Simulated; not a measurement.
# Simulated STM of Hf(0001)-c(4x2)-Sb, hcp site, part 2 of 3

Wanted: filled- and empty-state images of Hf(0001)-c(4x2)-Sb, hcp site.

Plane-wave DFT, PBE-D3(BJ), built-in PAW (the session's first sound run).

So far, work function, upper face (eV): step 2 (relaxation) 4.67.

### 3. Images and spectra

This step: plane-wave DFT, PBE-D3(BJ), built-in PAW; Tersoff-Hamann images.

In the Tersoff-Hamann model the current follows the density of the states between the Fermi level and the bias, at the tip's place. That density is a faint tail, so the mesh is dense, empty bands are added and converged tightly, and narrow windows give the spectrum.

input.yaml

```yaml
crystal:
  lattice:
    - [6.4, 0.0, 0.0]
    - [0.0, 5.5425625842, 0.0]
    - [0.0, 0.0, 27.2090637575]
  atoms:
    - { symbol: Hf, position: [0.0, 0.33333333, 0.3123959014] }
    - { symbol: Hf, position: [0.25, 0.83333333, 0.3123959014] }
    - { symbol: Hf, position: [0.5, 0.33333333, 0.3123959014] }
    - { symbol: Hf, position: [0.75, 0.83333333, 0.3123959014] }
    - { symbol: Hf, position: [0.0, 0.0, 0.4054237256] }
    - { symbol: Hf, position: [0.25, 0.5, 0.4054237256] }
    - { symbol: Hf, position: [0.5, 0.0, 0.4054237256] }
    - { symbol: Hf, position: [0.75, 0.5, 0.4054237256] }
    - { symbol: Hf, position: [0.0, 0.3260033407, 0.5006135225] }
    - { symbol: Hf, position: [0.2448155933, 0.8352858964, 0.5000977573] }
    - { symbol: Hf, position: [0.5, 0.3384886436, 0.4991134816] }
    - { symbol: Hf, position: [0.7551844067, 0.8352858964, 0.5000977573] }
    - { symbol: Hf, position: [0.0, -0.0032085439, 0.5898606476] }
    - { symbol: Hf, position: [0.2522608981, 0.5001054775, 0.5884729578] }
    - { symbol: Hf, position: [0.5, -0.0003830279, 0.5871148847] }
    - { symbol: Hf, position: [0.7477391019, 0.5001054775, 0.5884729578] }
    - { symbol: Sb, position: [0.5, 0.3222850808, 0.6708001562] }
kpoints:
  mp_grid: { grid: [10, 12, 1] }
hamiltonian:
  xc: pbe
  dispersion: d3bj
scf:
  occupations: { method: fermi_dirac, width: 0.05 }
  convergence: { dr2_threshold: 1.0e-09 }
  n_extra_bands: 33
efield:
  axis: 3
  dipole_correction: true
  ramp_position: 0.97
  ramp_width: 0.06
output:
  band_densities:
    - { e_range: [-0.05, 0] }
    - { e_range: [-0.4, 0] }
    - { e_range: [-1.2, 0] }
    - { e_range: [0, 0.05] }
    - { e_range: [0, 0.4] }
    - { e_range: [0, 1.2] }
    - { e_range: [-2.0, -1.8] }
    - { e_range: [-1.8, -1.6] }
    - { e_range: [-1.6, -1.4] }
    - { e_range: [-1.4, -1.2] }
    - { e_range: [-1.2, -1.0] }
    - { e_range: [-1.0, -0.8] }
    - { e_range: [-0.8, -0.6] }
    - { e_range: [-0.6, -0.4] }
    - { e_range: [-0.4, -0.2] }
    - { e_range: [-0.2, 0.0] }
    - { e_range: [0.0, 0.2] }
    - { e_range: [0.2, 0.4] }
    - { e_range: [0.4, 0.6] }
    - { e_range: [0.6, 0.8] }
    - { e_range: [0.8, 1.0] }
    - { e_range: [1.0, 1.2] }
    - { e_range: [1.2, 1.4] }
    - { e_range: [1.4, 1.6] }
    - { e_range: [1.6, 1.8] }
    - { e_range: [1.8, 2.0] }
  band_residual_tolerance: 0.0001
  dos: { projected: true, e_range: [-5, 4] }
  write_potential: true
  write_density: true
  volumetric_format: npy
```

On the command line:

```
$ dft run input.yaml --threads 4 --pin off --max-ram 6144MiB --backend cpu --events-out ev --progress --plain --runs-dir out
```

Numbers of over 12 decimals in the logs are rounded to 6 here.

Log:

```text
[...]
Crystal: 17 atoms, lattice volume = 965.171 Å³
Basis set: ecut = 420 eV, 18901 PW (Γ)
Bands: 249, of which v1, the nominal top of the filled ones, is band 216 counted from 1 (215 counted from 0)
Symmetry: 2 space group operations
[...]
k-points: 42 of 120 (time reversal used)
[...]
SCF iter   1: F=—  HF=-258026.147838 eV  |F-HF|=—  |Δ(HF+E_count)|=         —  Δρ=7.05e-3  dr2=1.09e1  ethr=1.77e-3  p=-0.149 e·Å  D=-2.80e-2 V/Å  ΔV_dip=0.76 eV  dr2_dipole=4.08e-3  V_vac-E_F(+/−)=5.22/4.46 eV  ⟨swp⟩=6.1  Hψ=32608  notcnv=0  defer=81
[...]
SCF iter  13: F=-258025.745588 eV  HF=-258025.745588 eV  |F-HF|=3.20e-10  |Δ(HF+E_count)|=   2.04e-9  Δρ=1.13e-7  dr2=2.24e-10  ethr=1.00e-12  p=-0.051 e·Å  D=-9.48e-3 V/Å  ΔV_dip=0.26 eV  dr2_dipole=9.68e-12  V_vac-E_F(+/−)=4.65/4.39 eV  ⟨swp⟩=10.5  Hψ=86872  notcnv=12
SCF 1 converged in 13 iterations: F = -258025.745588 eV  dr2 = 2.24e-10
[...]
NSCF: frozen V_eff on 42 k-points
efield: sawtooth ramp at fractional position 0.9700 (kept from the solve that this one continues, or follows in the run), width 0.0600; the density the first Hamiltonian is built on has a dipole p = -0.051 e·Å; the dipole correction subtracts the counter field D = -9.48e-3 V/Å, which shifts the + side's vacuum level by +0.26 eV against the − side's; the planar-averaged density in the ramp window peaks in size at 4.3e-7 e/Å³
WARN: The input density's exchange-correlation potential varies sharply where the density is thin. Do not read a vacuum level from v_tot or v_xc, or from such a field of the output density. On a cell that repeats whose density bears no net charge and no dipole along the vacuum's axis use v_es (v_loc + v_h of the components); under efield.dipole_correction with no amplitude use v_es + v_field, which holds any external [...]
SCF converged after 13 iterations
the last check of whether an eigenvalue changes by more than its tolerance under the output density was not made (no_room)
Free energy (F): -258025.745588 eV
[...]
Internal energy: -258025.580238 eV  (E = F + TS)
E sigma→0 (E₀):  -258025.662913 eV
Entropy (-TS):   -0.165350 eV (-9.726 meV/atom)
Fermi energy:    5.062475 eV
Dipole field:    D = -0.009483 V/Å  (p = -0.050583 e·Å, saw-weighted, corrected)
Work function:   Φ+ = 4.6518 eV   Φ− = 4.3938 eV
[...]
--- Band table (eV; the first three rows and the last of 42) ---
  k-point 0: bands = [... 212 lower, 4.9385, 5.0776, 5.2231, 5.2239, 5.2931, 5.3089, 5.3900, 5.5237, ... 29 higher]
  k-point 1: bands = [... 212 lower, 4.9255, 5.0861, 5.2036, 5.2284, 5.3012, 5.3546, 5.3983, 5.5485, ... 29 higher]
  k-point 2: bands = [... 212 lower, 5.0015, 5.0866, 5.2168, 5.2800, 5.3190, 5.4292, 5.5132, 5.5535, ... 29 higher]
  k-point 41: bands = [... 212 lower, 4.4690, 4.5846, 4.6747, 4.6913, 4.7012, 4.7202, 5.2409, 5.3016, ... 29 higher]
--- Band densities, each state counted as filled ---
  window                                       electrons  max residual (eV)  cut levels
  e_range: [-0.05, 0]                           0.950000             9.7e-7           0
  e_range: [-0.4, 0]                            7.300000             1.2e-6           0
  e_range: [-1.2, 0]                           24.650000             1.2e-6           0
  e_range: [0, 0.05]                            1.033333             1.1e-6           0
  e_range: [0, 0.4]                             9.533333             1.2e-6           0
  e_range: [0, 1.2]                            31.883333             8.8e-6           0
  e_range: [-2, -1.8]                           2.600000             7.5e-7           0
  e_range: [-1.8, -1.6]                         3.066667             7.3e-7           0
  e_range: [-1.6, -1.4]                         3.233333             6.5e-7           0
  e_range: [-1.4, -1.2]                         4.550000             6.7e-7           0
  e_range: [-1.2, -1]                           4.750000             5.8e-7           0
  e_range: [-1, -0.8]                           5.183333             5.6e-7           0
  e_range: [-0.8, -0.6]                         4.666667             5.6e-7           0
  e_range: [-0.6, -0.4]                         2.750000             9.1e-7           0
  e_range: [-0.4, -0.2]                         3.100000             1.2e-6           0
  e_range: [-0.2, 0]                            4.200000             1.2e-6           0
  e_range: [0, 0.2]                             4.150000             1.2e-6           0
  e_range: [0.2, 0.4]                           5.383333             1.1e-6           0
  e_range: [0.4, 0.6]                           4.966667             3.5e-6           0
  e_range: [0.6, 0.8]                           5.366667             3.6e-6           0
  e_range: [0.8, 1]                             5.750000             7.1e-6           0
  e_range: [1, 1.2]                             6.266667             4.3e-6           0
  e_range: [1.2, 1.4]                           5.233333             8.6e-6           0
  e_range: [1.4, 1.6]                           3.416667             5.7e-6           0
  e_range: [1.6, 1.8]                           4.066667             3.9e-6           0
  e_range: [1.8, 2]                             3.416667             3.6e-6           0
```

Elapsed: 22 min, on 4 threads of Intel Xeon Platinum 8259CL at 2.50GHz (Skylake/Cascade Lake), shared host; peak memory 5.4 GiB.

Reading the cycles: dr2 is the Hartree energy of the density residual (eV), the measure of convergence; HF is the Harris–Foulkes estimate of the energy, which meets the free energy F at convergence.

Numbers from this step:

| Item | Value |
| --- | --- |
| energy at zero smearing | -258025.6629 eV |
| work function, upper face | 4.652 eV |
| work function, lower face | 4.394 eV |
| dipole along the normal | -0.05058 e·Å |
| decay constant at -0.05 V | 1.203 Å⁻¹ |
| decay constant at -0.4 V | 1.239 Å⁻¹ |
| decay constant at -1.2 V | 1.276 Å⁻¹ |
| decay constant at +0.05 V | 1.199 Å⁻¹ |
| decay constant at +0.4 V | 1.202 Å⁻¹ |
| decay constant at +1.2 V | 1.141 Å⁻¹ |
| step between the vacuum levels | 0.2580 eV |

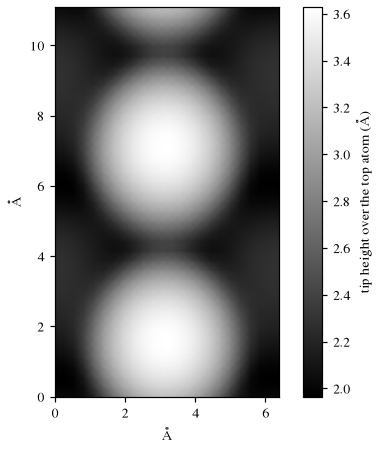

Tip height over the top atom over a1 and a2. Constant current at the density 2.767e-06 e/Å^3, sample bias +0.05 V. The cell is repeated, with its origin at the lower left corner.

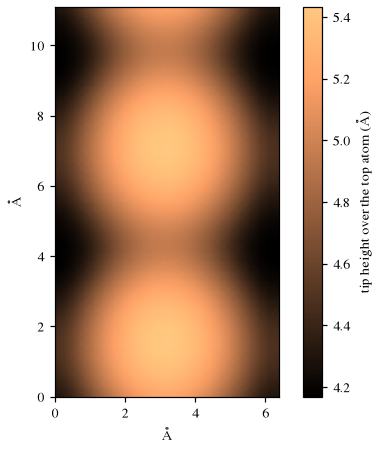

Tip height over the top atom over a1 and a2. Constant current at the density 2.306e-08 e/Å^3, sample bias +0.05 V. The cell is repeated, with its origin at the lower left corner.

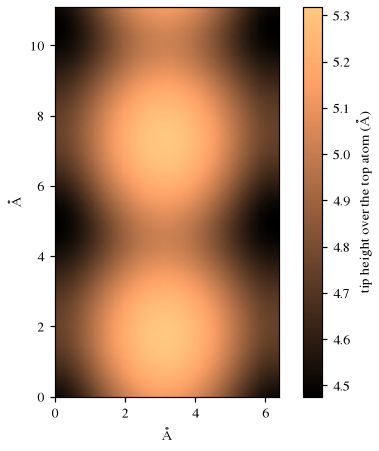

Tip height over the top atom over a1 and a2. Constant current at the density 2.190e-07 e/Å^3, sample bias +0.4 V. The cell is repeated, with its origin at the lower left corner.

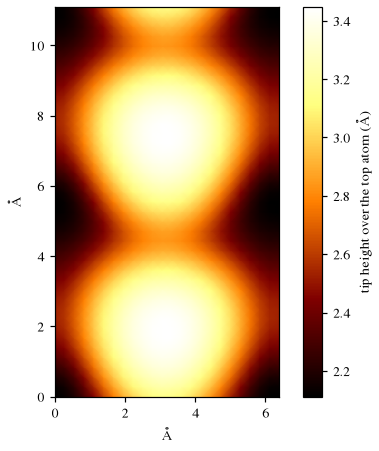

Tip height over the top atom over a1 and a2. Constant current at the density 1.047e-04 e/Å^3, sample bias +1.2 V. The cell is repeated, with its origin at the lower left corner.

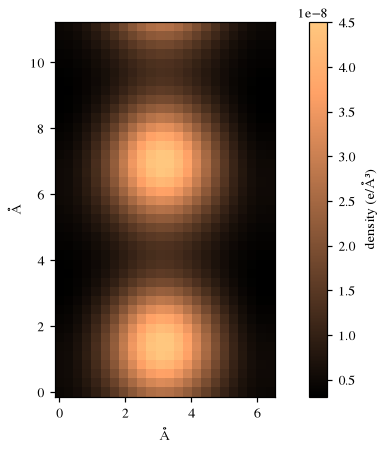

Density over a1 and a2. Constant height 5 Å over the top atom, sample bias -0.05 V. The cell is repeated, with its origin at the lower left corner.

Table of local density of states 4 A over the top atom by energy, zero at the Fermi level; values in e/(Å³ eV):

| energy (eV) | mean over the cell | over Sb (atom 17) |
| --- | --- | --- |
| -1.90 | 4.6e-6 | 1.4e-5 |
| -1.70 | 5.4e-6 | 1.3e-5 |
| -1.50 | 7.9e-6 | 2.8e-5 |
| -1.30 | 1.8e-5 | 7.5e-5 |
| -1.10 | 8.9e-6 | 3.8e-5 |
| -0.90 | 8.4e-6 | 3.3e-5 |
| -0.70 | 1.0e-5 | 3.5e-5 |
| -0.50 | 5.6e-6 | 2.2e-5 |
| -0.30 | 2.3e-6 | 8.5e-6 |
| -0.10 | 2.8e-6 | 1.1e-5 |
| -0.03 | 3.3e-6 | 1.3e-5 |
| 0.03 | 5.0e-6 | 2.0e-5 |
| 0.10 | 4.3e-6 | 1.5e-5 |
| 0.30 | 7.7e-6 | 1.9e-5 |
| 0.50 | 6.6e-6 | 2.0e-5 |
| 0.70 | 8.3e-6 | 1.6e-5 |
| 0.90 | 1.4e-5 | 2.6e-5 |
| 1.10 | 1.2e-5 | 3.4e-5 |
| 1.30 | 1.1e-5 | 2.3e-5 |
| 1.50 | 1.2e-5 | 3.6e-5 |
| 1.70 | 1.3e-5 | 4.3e-5 |
| 1.90 | 1.1e-5 | 2.8e-5 |

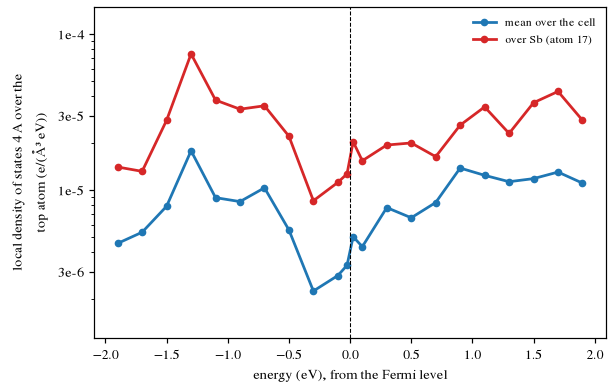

Local density of states 4 A over the top atom, plotted against energy.

States from 0 to 1.2 eV. Table of planar mean of the window's density by height over the top atom:

```
height over the top atom (Å)  planar mean of the window's density (e/Å³)
                        1.50                                     0.00304
                        1.75                                     0.00177
                        2.00                                     0.00101
                        2.25                                      5.8e-4
                        2.50                                      3.3e-4
                        2.75                                      1.9e-4
                        3.00                                      1.0e-4
                        3.25                                      5.9e-5
                        3.50                                      3.3e-5
                        3.75                                      1.9e-5
                        4.00                                      1.1e-5
                        4.25                                      6.0e-6
                        4.50                                      3.4e-6
                        4.75                                      1.9e-6
                        5.00                                      1.1e-6
                        5.25                                      6.2e-7
                        5.50                                      3.6e-7
                        5.75                                      2.0e-7
                        6.00                                      1.2e-7
                        6.25                                      6.7e-8
                        6.50                                      3.9e-8
                        6.75                                      2.3e-8
                        7.00                                      1.3e-8
```

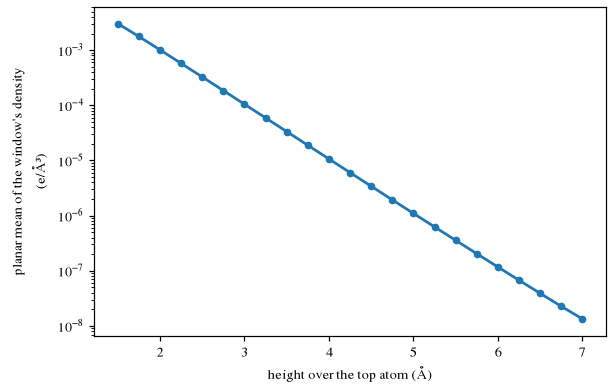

Planar mean of the window's density, plotted against height over the top atom.

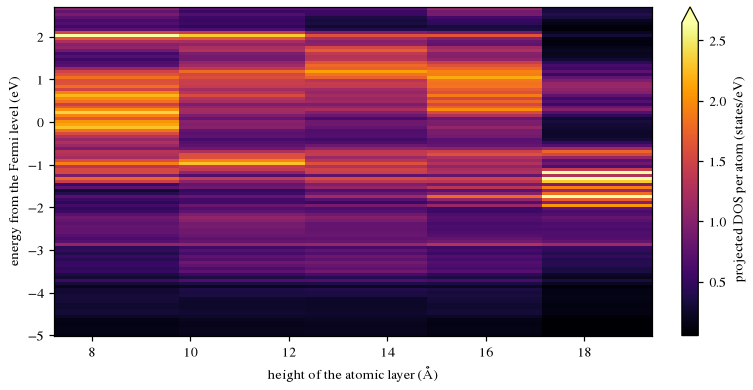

Projected DOS per atom over height of the atomic layer and energy from the Fermi level. Layers: Hf4 Hf4 Hf4 Hf4 Sb from below.

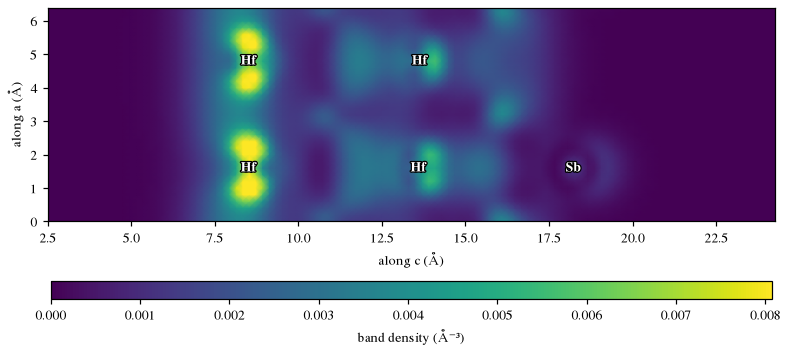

Band density in the ca plane at fractional y = 0.322, with atoms of Hf and Sb within 0.2 Å of it. The map starts off the cell's origin, so that atoms lie inside it. The far vacuum is left out of the map.

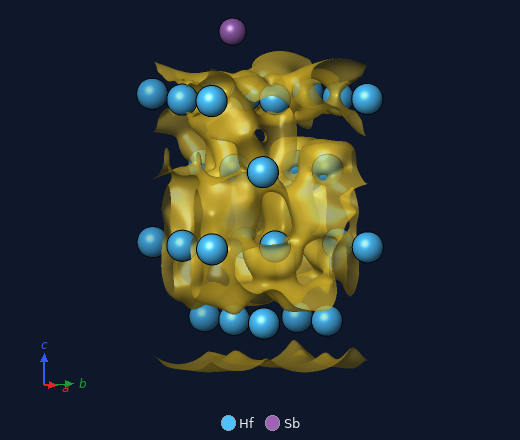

Surface of band density = 0.0019 Å⁻³, which holds about 70 % of the integral of its size.

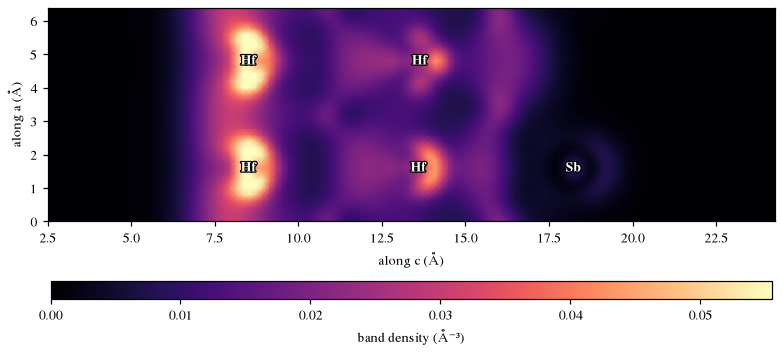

Band density in the ca plane at fractional y = 0.322, with atoms of Hf and Sb within 0.2 Å of it. The map starts off the cell's origin, so that atoms lie inside it. The far vacuum is left out of the map.

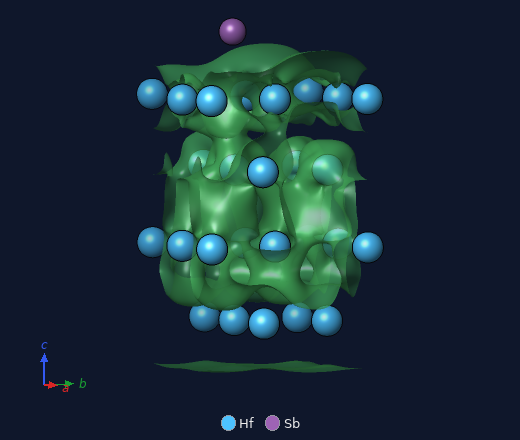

Surface of band density = 0.014 Å⁻³, which holds about 70 % of the integral of its size.

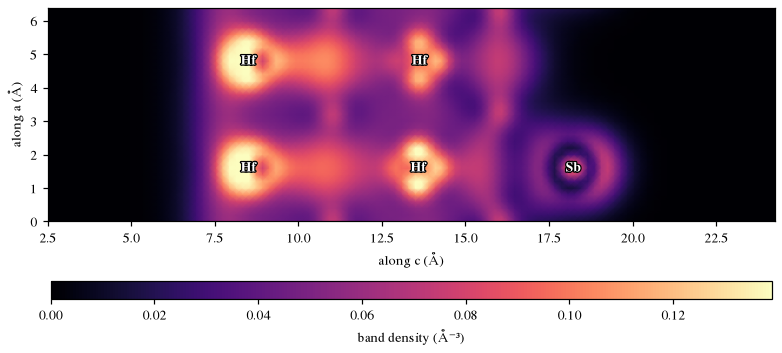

Band density in the ca plane at fractional y = 0.322, with atoms of Hf and Sb within 0.2 Å of it. The map starts off the cell's origin, so that atoms lie inside it. The far vacuum is left out of the map.

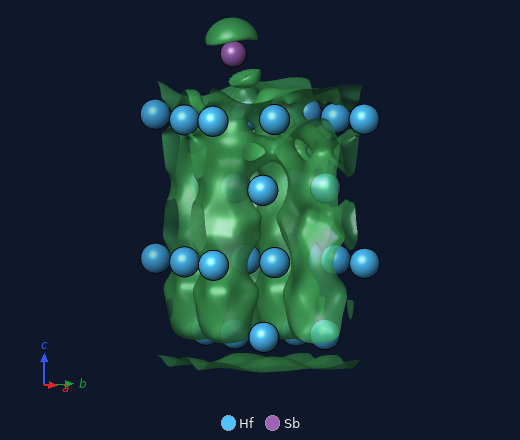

Surface of band density = 0.053 Å⁻³, which holds about 70 % of the integral of its size.

By hand: a state at energy E under a flat barrier decays with κ = 0.512 √(barrier in eV) Å⁻¹. For the window at +0.05 V the mean barrier is 4.65 − (+0.03) = 4.63 eV, so κ = 1.10 Å⁻¹ for states at the zone centre; the fit gives 1.20 Å⁻¹. It is larger, as for states with momentum along the surface, which decay faster.

Over the biases and setpoints the corrugation runs from 0.78 to 1.8 Å.

[end of part 2 of 3]

[Logs are printed without paths, hosts, clocks, repeated set-up lines and the standing remarks that a program may print on its own settings, such as how far it seeks lower states.]

[Hosts, paths, dates, database ids (printed as entryN), source tags and the programs' standing remarks are cut or masked in the printed files.]
